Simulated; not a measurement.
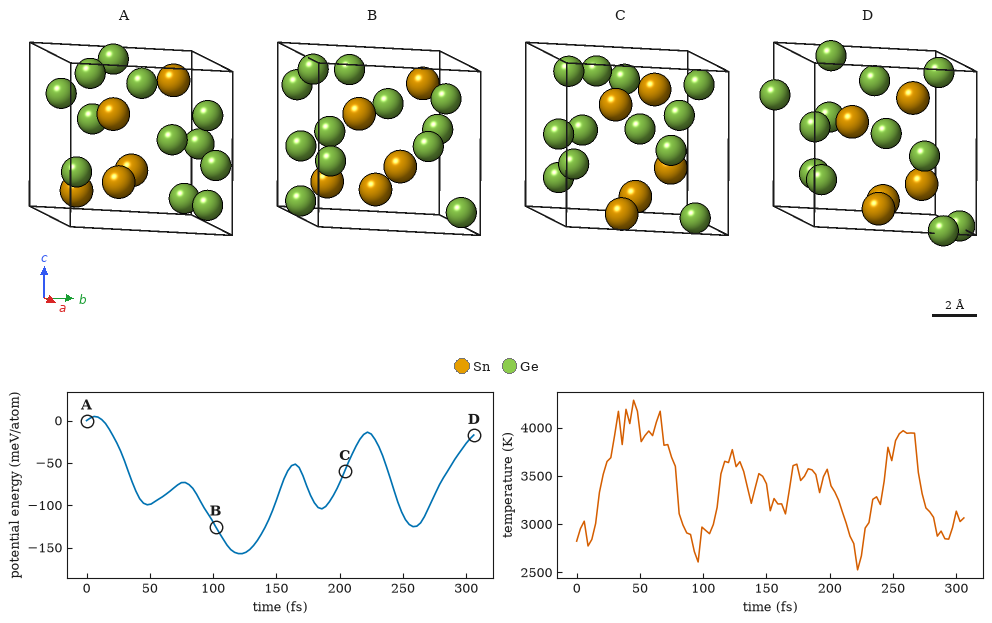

First-principles dynamics of an amorphous cell of composition Sn$_{5}$Ge$_{12}$ (17 atoms in the cell), 306 fs long. Frames (A at 0 fs, B at 102 fs, C at 204 fs, D at 306 fs) and the history of the run. Style: spheres-only. Shown: the simulation cell, slightly off an axis. Atoms that leave the cell re-enter on the other side.

Method: DFT PBE, scalar-relativistic, plane waves, PAW. Settings: plane-wave cutoff 420 eV; k-point mesh 1 × 1 × 1; Fermi-Dirac smearing 0.259 eV; volume 0.96 times that of the reference cell; set temperature 3000 K; time step 3 fs.

> Describe the run.

The mean temperature in the second half is 3300 K (standard deviation 350 K). The potential energy in the second half lies on average 68.0 meV per atom below the first frame. The mean pressure there is 6.6 GPa. Root-mean-square distances from the starting positions over the second half, with the common drift of all atoms taken out: Ge 1.56 Å, Sn 1.52 Å. That is a large part of the typical shortest distance between atoms in the first frame, about 2.5 Å and still growing: the atoms leave their places as in a liquid.

Limits of the set-up: the periodic images lie only 7.1 Å apart, so the values are limited by the cell's size.

The run took 5.3 min on 2 threads of Arm Neoverse V2, on a shared host, peak memory 0.66 GiB.
